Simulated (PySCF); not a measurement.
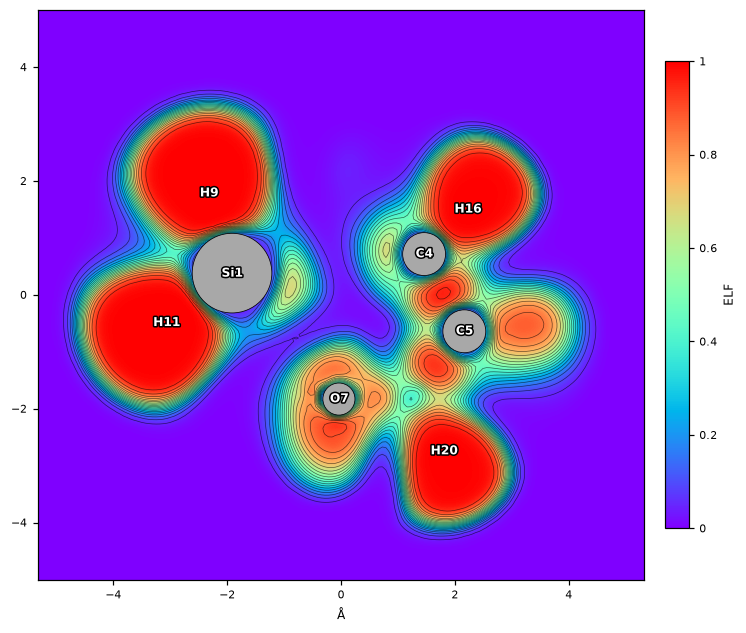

Figure 1: C6H14OSi. Electron localisation function on the plane of atoms C5, C4 and H16. Grey discs cover the atomic cores.

Geometry: GFN2-xTB.

These are results of PySCF, wB97X-D/pcSseg-1, SCF density, in a tetrahydrofuran solvent model, non-relativistic, not measurements.

```yaml
atoms:
  - { symbol: Si, position_ang: [2.1530, 0.7299, 0.7479] }
  - { symbol: C, position_ang: [1.1788, -0.0213, -0.7172] }
  - { symbol: C, position_ang: [0.0609, 0.8860, -1.2307] }
  - { symbol: C, position_ang: [-1.0721, 1.1218, -0.2324] }
  - { symbol: C, position_ang: [-1.9037, -0.1336, 0.0337] }
  - { symbol: C, position_ang: [-1.3013, -1.0792, 1.0800] }
  - { symbol: O, position_ang: [0.0904, -1.2926, 1.0176] }
  - { symbol: C, position_ang: [0.6585, -1.3853, -0.2727] }
  - { symbol: H, position_ang: [2.7288, 1.9893, 0.2563] }
  - { symbol: H, position_ang: [1.3530, 1.0246, 1.9318] }
  - { symbol: H, position_ang: [3.2273, -0.2005, 1.0941] }
  - { symbol: H, position_ang: [1.8714, -0.1838, -1.5512] }
  - { symbol: H, position_ang: [0.4955, 1.8521, -1.5013] }
  - { symbol: H, position_ang: [-0.3665, 0.4552, -2.1438] }
  - { symbol: H, position_ang: [-0.6680, 1.5003, 0.7069] }
  - { symbol: H, position_ang: [-1.7313, 1.8907, -0.6443] }
  - { symbol: H, position_ang: [-2.8925, 0.1502, 0.4014] }
  - { symbol: H, position_ang: [-2.0536, -0.6653, -0.9092] }
  - { symbol: H, position_ang: [-1.4667, -0.6749, 2.0833] }
  - { symbol: H, position_ang: [-1.8231, -2.0487, 1.0118] }
  - { symbol: H, position_ang: [1.5006, -2.0786, -0.1719] }
  - { symbol: H, position_ang: [-0.0497, -1.8167, -0.9910] }
```

### Read the bonding off the picture.

The section cuts through Si, C, O and H sites.
C–C (1.53 Å): the ELF peaks at about 0.95 between the atoms; a covalent bond.
C–H (1.09 Å): the ELF climbs to about 1 towards the hydrogen, as it does in any bond to H; a covalent bond by its length.
Si–H (1.47 Å): the ELF climbs to about 1 towards the hydrogen.
The ELF also peaks beside O7, away from the bonds: lone-pair regions.

Time and hardware: the wB97X-D/pcSseg-1 NMR shielding run behind this (22 atoms in its input) took 58 s of wall time on one thread of Arm Neoverse V2, with a peak memory of 1.2 GiB. The host was shared with other jobs, which can slow a run.
